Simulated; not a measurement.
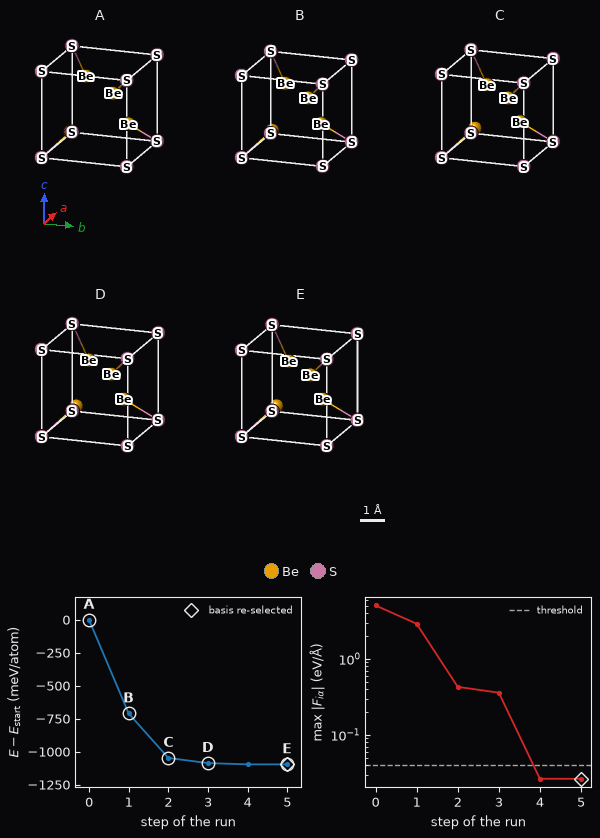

Frames of a relaxation of solid Be$_{4}$S (a generated structure, set up in P-43m) (coarse preliminary run), marked on the history of the run. A ball-and-stick model of the cell of the calculation, seen from a free direction.

The calculation used an electronic-structure code, DFT PBE, scalar-relativistic, plane waves, PAW. Settings: plane-wave cutoff 420 eV; k-point mesh 4 × 4 × 4; occupations gaussian; smearing width 0.1 eV; no spin polarisation; cell and atoms relaxed; force threshold 0.04 eV/Å; at most 70 steps.

Describe the path.

The largest moves relative to the cell, 0.34 Å, are those of Be atoms. S stays in place. The drawn cell changes as follows: a = b = c 3.858 → 3.864 Å (+0.2 %); the volume changes by +0.5 %. Some distances before and after: Be–S 1.670 → 2.013 Å. The space group stays P-43m (No. 215). After 4 accepted moves (5 points after the start) the energy has fallen by 1095 meV per atom. The largest force component goes from 5.1 to 0.027 eV/Å. The pressure goes from 36.33 to −0.09 GPa. At 1 point the geometry stayed and the basis and grid were re-selected for the new cell (energy shift of less than 0.05 meV per atom at most each time). Energy changes below include the shifts from bases selected anew. From step 0 to 1: Be atoms move most (0.18 Å), volume −13.9 %, energy −710 meV per atom. From step 1 to 2: Be atoms move most (0.13 Å), volume +4.5 %, energy −337 meV per atom. From step 2 to 3: volume +14.2 %, energy −39.1 meV per atom. From step 3 to 5: Be atoms move most (0.03 Å), volume −2.3 %, energy −9.4 meV per atom.

| step | E − E(0), meV/atom | largest force component, eV/Å | pressure, GPa | volume, Å³/atom | note |
| --- | --- | --- | --- | --- | --- |
| 0 | 0.00 | 5.0529 | 36.33 | 11.480 |  |
| 1 | -709.72 | 2.8970 | 31.45 | 9.887 |  |
| 2 | -1046.80 | 0.4295 | 12.97 | 10.332 |  |
| 3 | -1085.90 | 0.3598 | -1.45 | 11.804 |  |
| 4 | -1095.31 | 0.0266 | -0.09 | 11.534 |  |
| 5 | -1095.32 | 0.0265 | -0.09 | 11.534 | same geometry, new basis |

Limits of the set-up: the k-point mesh may be coarse for a cell with partly filled bands.

The PBE cell relaxation behind this (5 atoms in its input) needed 6.7 s of wall time on one thread of Arm Neoverse V1, with a peak memory of 0.28 GiB. Command: `dft run input.yaml --threads 1 --pin off --max-ram 2048MiB --backend cpu --events-out ev --progress --plain --runs-dir out`. The host was shared with other jobs. The program was a development build.
